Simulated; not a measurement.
CoNiC6N6, 56 atoms, a = 9.94 Å, b = 9.94 Å, c = 9.94 Å, α = 90.00°, β = 90.00°, γ = 90.00°.

Space group Fm-3m; a structure generated by program, which may or may not match a known phase; spin-polarised.

Method: DFT PBE, scalar-relativistic, plane waves, PAW.

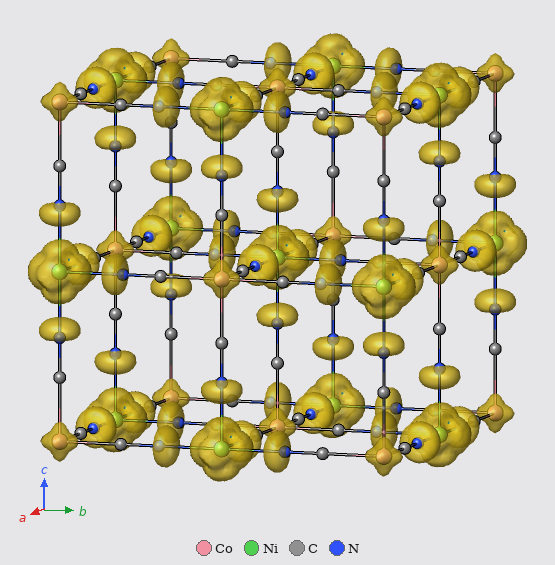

CoNiC6N6. Isosurfaces of the spin density at +0.02 (yellow) and −0.02 e/Å³ (cyan), seen slightly off an axis. Sticks mark near contacts.

The density is the valence pseudo-density of a PAW calculation; it isn't the true density close to the nuclei.

### Describe the spin distribution.

The largest spin moments sit on Ni: +0.8 μB (×4) in one cell of 56 atoms: parallel main moments, as they must be, since the calculation's own cell holds one magnetic site. The cell of the calculation (14 atoms) carries 1.0 μB of net spin moment.

Cost: the PBE cell relaxation behind this (14 atoms in its input) took 2 min on one thread of AMD EPYC 9R45 (Zen 5), with a peak memory of 1 GiB. The host was shared, and the program was a development build.
